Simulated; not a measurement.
## Geometry relaxation of CH$_{4}$FSi (part 1 of 2)

The run: geometry relaxation of CH$_{4}$FSi, multiplicity 2. Method and program: HF/6-31G*, UHF.

The geometry comes from this level: PBE0-D4/def2-TZVP. Figures and captions count atoms from 1; the log counts them from 0 in places.

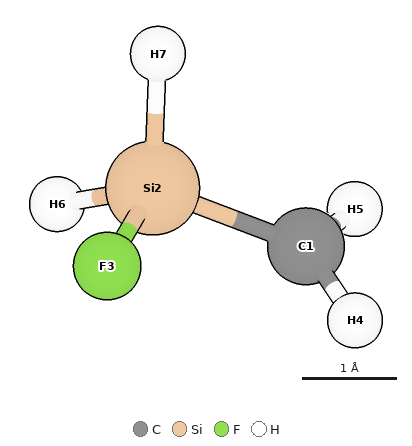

The input geometry (ball-and-stick view, seen at a tilt; atoms are numbered from 1 in the order of the input). Bond lengths as drawn: C–H 1.09 Å, C–Si 1.83 Å, F–Si 1.60 Å and H–Si 1.49 Å.

Results in brief:

```csv
quantity,value
outcome,converged
total energy,−428.571858 hartree
basis functions,57
largest force,0.000 eV/Å
⟨S²⟩,0.760
SCF solution under orbital rotations,stable
HOMO (either spin),−11.04 eV
LUMO (either spin),2.03 eV
dipole moment,1.84 D
hardware,"1 thread of Arm Neoverse V1, 112 GiB of memory available, shared host"
wall time,44 s
peak memory,0.11 GiB
```

Input:
```yaml
basis:
  gaussian:
    orbitals: "6-31G*"
crystal:
  periodic: [false, false, false]
  atoms:
    - {symbol: C, position_ang: [-0.871900, 0.281100, -0.615800]}
    - {symbol: Si, position_ang: [0.588600, -0.157300, 0.392500]}
    - {symbol: F, position_ang: [0.652600, -1.749500, 0.550500]}
    - {symbol: H, position_ang: [-1.536000, -0.466000, -1.038500]}
    - {symbol: H, position_ang: [-1.136000, 1.310700, -0.837900]}
    - {symbol: H, position_ang: [0.509900, 0.430600, 1.755300]}
    - {symbol: H, position_ang: [1.854000, 0.282500, -0.251700]}
magnetization:
  spin_polarized: true
  initial_magnetization: 1
hamiltonian:
  xc: hf
relax:
  f_tol: 0.002
output: {orbitals: {seedname: orbitals}}
```

Run as:
```bash
dft run input.yaml --threads 1 --pin off --max-ram 3480MiB --events-out events.jsonl --progress --plain --runs-dir runs
```

Log:
```
The last accepted step is kept in runs//last_step.txt (removed where the run ends without a failure and the disk answers)
Functional definition: HF
  name "HF"
  exchange = exact_x
  correlation = 0
608 factors; integrals over basis functions are off by at most 6.0e-4 eV
mean field evaluation 1: about -11659.9343 eV, gradient 2.0e1 eV
mean field evaluation 2: about -11659.9750 eV, gradient 2.0e1 eV
mean field evaluation 4: about -11661.9527 eV, gradient 2.1e0 eV
mean field evaluation 8: about -11662.0004 eV, gradient 3.1e-1 eV
mean field -11662.00233314 eV, -428.5706809539 hartree, gradient 1.7e-5 eV, S^2 0.760179; 0 other end points of the search recorded, 0 dependent functions left out
the calculation of the forces begins
reference -11662.00233314 eV, -428.5706809539 hartree; 17, 16 occupied and 40, 41 virtual orbitals, 608 factors
relax step   1: F+E_penalty+E_count = -11662.00233314 eV  Δ(F+E_penalty+E_count) = +0.000e0 eV  max|allowed force component| = 6.220e-1 eV/Å  Δτ_max = 0.0000 Å  (37 SCF iters, accepted)
these checks for a lower state are left out or cut short: starts, cluster_reference, orbital_swaps, neighbouring_geometries, increment
608 factors; integrals over basis functions are off by at most 5.9e-4 eV
mean field evaluation 16: about -11661.9546 eV, gradient 4.7e-1 eV
mean field -11662.01240285 eV, -428.5710510087 hartree, gradient 2.6e-5 eV, S^2 0.760100; 0 other end points of the search recorded, 0 dependent functions left out
[... from here on the field's lines of each further geometry are left out, up to the last ...]
relax step   2: F+E_penalty+E_count = -11662.01240285 eV  Δ(F+E_penalty+E_count) = -1.007e-2 eV  max|allowed force component| = 2.177e-1 eV/Å  Δτ_max = 0.0104 Å  (27 SCF iters, accepted)
relax step   3: F+E_penalty+E_count = -11662.01360329 eV  Δ(F+E_penalty+E_count) = -1.200e-3 eV  max|allowed force component| = 3.779e-2 eV/Å  Δτ_max = 0.0054 Å  (28 SCF iters, accepted)
relax step   4: F+E_penalty+E_count = -11662.01363448 eV  Δ(F+E_penalty+E_count) = -3.119e-5 eV  max|allowed force component| = 9.228e-3 eV/Å  Δτ_max = 0.0016 Å  (24 SCF iters, accepted)
relax step   5: F+E_penalty+E_count = -11662.01364289 eV  Δ(F+E_penalty+E_count) = -8.411e-6 eV  max|allowed force component| = 5.665e-3 eV/Å  Δτ_max = 0.0019 Å  (23 SCF iters, accepted)
relax step   6: F+E_penalty+E_count = -11662.01364864 eV  Δ(F+E_penalty+E_count) = -5.753e-6 eV  max|allowed force component| = 6.478e-3 eV/Å  Δτ_max = 0.0020 Å  (25 SCF iters, accepted)
relax step   7: F+E_penalty+E_count = -11662.01367631 eV  Δ(F+E_penalty+E_count) = -2.767e-5 eV  max|allowed force component| = 1.213e-2 eV/Å  Δτ_max = 0.0128 Å  (28 SCF iters, accepted)
relax step   8: F+E_penalty+E_count = -11662.01369934 eV  Δ(F+E_penalty+E_count) = -2.303e-5 eV  max|allowed force component| = 6.275e-2 eV/Å  Δτ_max = 0.0426 Å  (34 SCF iters, accepted)
relax step   9: F+E_penalty+E_count = -11662.01383006 eV  Δ(F+E_penalty+E_count) = -1.307e-4 eV  max|allowed force component| = 4.574e-2 eV/Å  Δτ_max = 0.0029 Å  (27 SCF iters, accepted)
relax step  10: F+E_penalty+E_count = -11662.01458320 eV  Δ(F+E_penalty+E_count) = -7.531e-4 eV  max|allowed force component| = 9.746e-3 eV/Å  Δτ_max = 0.0596 Å  (35 SCF iters, accepted)
relax step  11: F+E_penalty+E_count = -11662.01508729 eV  Δ(F+E_penalty+E_count) = -5.041e-4 eV  max|allowed force component| = 5.391e-2 eV/Å  Δτ_max = 0.0420 Å  (34 SCF iters, accepted)
relax step  12: F+E_penalty+E_count = -11662.00333574 eV  Δ(F+E_penalty+E_count) = +1.175e-2 eV  max|allowed force component| = 6.971e-1 eV/Å  Δτ_max = 0.1726 Å  (33 SCF iters, rejected (line search))
relax step  13: F+E_penalty+E_count = -11662.01479639 eV  Δ(F+E_penalty+E_count) = +2.909e-4 eV  max|allowed force component| = 6.926e-2 eV/Å  Δτ_max = 0.0404 Å  (35 SCF iters, rejected (line search))
relax step  14: F+E_penalty+E_count = -11662.01549976 eV  Δ(F+E_penalty+E_count) = -4.125e-4 eV  max|allowed force component| = 1.277e-2 eV/Å  Δτ_max = 0.0201 Å  (29 SCF iters, accepted)
relax step  15: F+E_penalty+E_count = -11662.01683828 eV  Δ(F+E_penalty+E_count) = -1.339e-3 eV  max|allowed force component| = 8.966e-2 eV/Å  Δτ_max = 0.0976 Å  (35 SCF iters, accepted)
relax step  16: F+E_penalty+E_count = -11662.01473780 eV  Δ(F+E_penalty+E_count) = +2.100e-3 eV  max|allowed force component| = 4.161e-1 eV/Å  Δτ_max = 0.1150 Å  (33 SCF iters, rejected (line search))
relax step  17: F+E_penalty+E_count = -11662.01855180 eV  Δ(F+E_penalty+E_count) = -1.714e-3 eV  max|allowed force component| = 4.579e-2 eV/Å  Δτ_max = 0.0575 Å  (33 SCF iters, accepted)
relax step  18: F+E_penalty+E_count = -11662.01995373 eV  Δ(F+E_penalty+E_count) = -1.402e-3 eV  max|allowed force component| = 1.225e-1 eV/Å  Δτ_max = 0.0747 Å  (33 SCF iters, accepted)
relax step  19: F+E_penalty+E_count = -11662.01959250 eV  Δ(F+E_penalty+E_count) = +3.612e-4 eV  max|allowed force component| = 3.230e-1 eV/Å  Δτ_max = 0.1001 Å  (34 SCF iters, rejected (line search))
relax step  20: F+E_penalty+E_count = -11662.02087363 eV  Δ(F+E_penalty+E_count) = -9.199e-4 eV  max|allowed force component| = 1.394e-1 eV/Å  Δτ_max = 0.0500 Å  (34 SCF iters, accepted)
relax step  21: F+E_penalty+E_count = -11662.02310161 eV  Δ(F+E_penalty+E_count) = -2.228e-3 eV  max|allowed force component| = 2.659e-2 eV/Å  Δτ_max = 0.0563 Å  (34 SCF iters, accepted)
relax step  22: F+E_penalty+E_count = -11662.02430300 eV  Δ(F+E_penalty+E_count) = -1.201e-3 eV  max|allowed force component| = 1.593e-1 eV/Å  Δτ_max = 0.0823 Å  (33 SCF iters, accepted)
relax step  23: F+E_penalty+E_count = -11662.02547393 eV  Δ(F+E_penalty+E_count) = -1.171e-3 eV  max|allowed force component| = 1.303e-1 eV/Å  Δτ_max = 0.0351 Å  (35 SCF iters, accepted)
relax step  24: F+E_penalty+E_count = -11662.02749058 eV  Δ(F+E_penalty+E_count) = -2.017e-3 eV  max|allowed force component| = 1.140e-1 eV/Å  Δτ_max = 0.0876 Å  (33 SCF iters, accepted)
relax step  25: F+E_penalty+E_count = -11662.02751054 eV  Δ(F+E_penalty+E_count) = -1.996e-5 eV  max|allowed force component| = 2.202e-1 eV/Å  Δτ_max = 0.0947 Å  (34 SCF iters, accepted)
relax step  26: F+E_penalty+E_count = -11662.03179517 eV  Δ(F+E_penalty+E_count) = -4.285e-3 eV  max|allowed force component| = 1.560e-2 eV/Å  Δτ_max = 0.0798 Å  (34 SCF iters, accepted)
relax step  27: F+E_penalty+E_count = -11662.03287183 eV  Δ(F+E_penalty+E_count) = -1.077e-3 eV  max|allowed force component| = 1.264e-2 eV/Å  Δτ_max = 0.0609 Å  (33 SCF iters, accepted)
relax step  28: F+E_penalty+E_count = -11662.01819873 eV  Δ(F+E_penalty+E_count) = +1.467e-2 eV  max|allowed force component| = 6.189e-1 eV/Å  Δτ_max = 0.1966 Å  (32 SCF iters, rejected (line search))
relax step  29: F+E_penalty+E_count = -11662.03351972 eV  Δ(F+E_penalty+E_count) = -6.479e-4 eV  max|allowed force component| = 1.288e-2 eV/Å  Δτ_max = 0.0467 Å  (35 SCF iters, accepted)
relax step  30: F+E_penalty+E_count = -11662.03302290 eV  Δ(F+E_penalty+E_count) = +4.968e-4 eV  max|allowed force component| = 1.819e-1 eV/Å  Δτ_max = 0.0997 Å  (34 SCF iters, rejected (line search))
relax step  31: F+E_penalty+E_count = -11662.03332984 eV  Δ(F+E_penalty+E_count) = +1.899e-4 eV  max|allowed force component| = 8.458e-2 eV/Å  Δτ_max = 0.0498 Å  (35 SCF iters, rejected (line search))
relax step  32: F+E_penalty+E_count = -11662.03377581 eV  Δ(F+E_penalty+E_count) = -2.561e-4 eV  max|allowed force component| = 1.200e-2 eV/Å  Δτ_max = 0.0244 Å  (29 SCF iters, accepted)
relax step  33: F+E_penalty+E_count = -11662.03393758 eV  Δ(F+E_penalty+E_count) = -1.618e-4 eV  max|allowed force component| = 4.561e-2 eV/Å  Δτ_max = 0.0485 Å  (35 SCF iters, accepted)
relax step  34: F+E_penalty+E_count = -11662.03387782 eV  Δ(F+E_penalty+E_count) = +5.975e-5 eV  max|allowed force component| = 8.980e-2 eV/Å  Δτ_max = 0.0412 Å  (36 SCF iters, rejected (line search))
relax step  35: F+E_penalty+E_count = -11662.03423846 eV  Δ(F+E_penalty+E_count) = -3.009e-4 eV  max|allowed force component| = 6.419e-3 eV/Å  Δτ_max = 0.0206 Å  (29 SCF iters, accepted)
relax step  36: F+E_penalty+E_count = -11662.03427857 eV  Δ(F+E_penalty+E_count) = -4.011e-5 eV  max|allowed force component| = 1.241e-2 eV/Å  Δτ_max = 0.0135 Å  (28 SCF iters, accepted)
relax step  37: F+E_penalty+E_count = -11662.03432654 eV  Δ(F+E_penalty+E_count) = -4.797e-5 eV  max|allowed force component| = 2.051e-2 eV/Å  Δτ_max = 0.0197 Å  (29 SCF iters, accepted)
relax step  38: F+E_penalty+E_count = -11662.03434220 eV  Δ(F+E_penalty+E_count) = -1.566e-5 eV  max|allowed force component| = 1.737e-2 eV/Å  Δτ_max = 0.0072 Å  (27 SCF iters, accepted)
relax step  39: F+E_penalty+E_count = -11662.03435227 eV  Δ(F+E_penalty+E_count) = -1.008e-5 eV  max|allowed force component| = 4.034e-3 eV/Å  Δτ_max = 0.0069 Å  (27 SCF iters, accepted)
relax step  40: F+E_penalty+E_count = -11662.03435304 eV  Δ(F+E_penalty+E_count) = -7.668e-7 eV  max|allowed force component| = 2.428e-3 eV/Å  Δτ_max = 0.0024 Å  (24 SCF iters, accepted)
relax step  41: F+E_penalty+E_count = -11662.03435303 eV  Δ(F+E_penalty+E_count) = +9.904e-9 eV  max|allowed force component| = 1.832e-3 eV/Å  Δτ_max = 0.0007 Å  (24 SCF iters, rejected (line search))
the calculation of the forces begins
reference -11662.03435328 eV, -428.5718576723 hartree; 17, 16 occupied and 40, 41 virtual orbitals, 608 factors
relax step  42: F+E_penalty+E_count = -11662.03435328 eV  Δ(F+E_penalty+E_count) = -2.430e-7 eV  max|allowed force component| = 8.146e-5 eV/Å  Δτ_max = 0.0002 Å  (23 SCF iters, accepted)
608 factors; integrals over basis functions are off by at most 5.3e-4 eV
mean field evaluation 288: about -11662.0344 eV, gradient 2.3e-4 eV
```

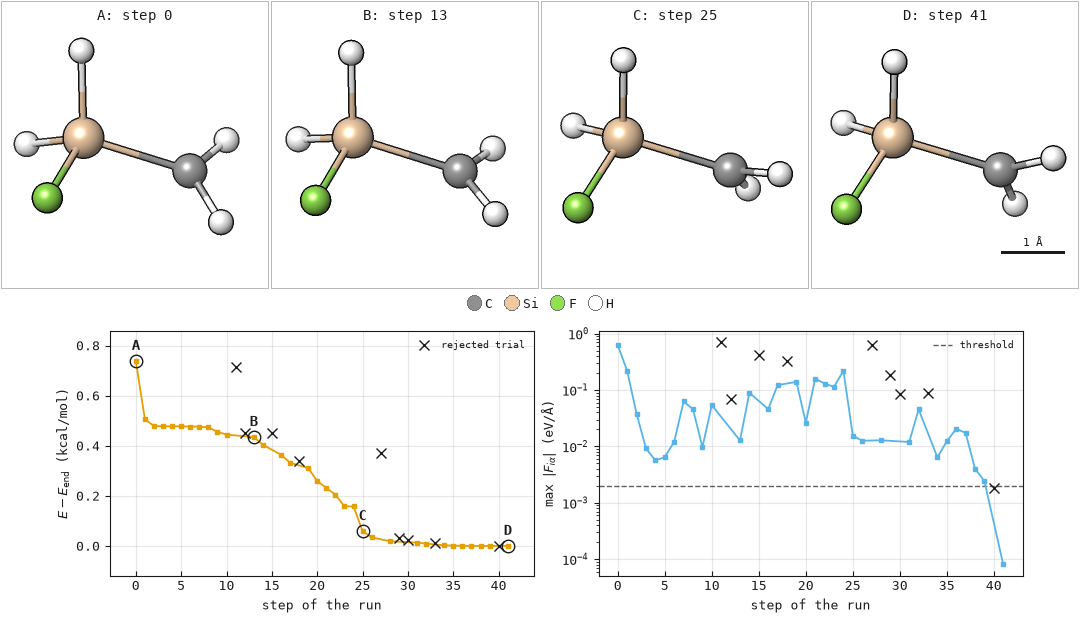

Frames of the relaxation (ball-and-stick view, seen at a tilt) above the curves, on which the letters mark them (the first geometry is step 0 here and step 1 in the log).
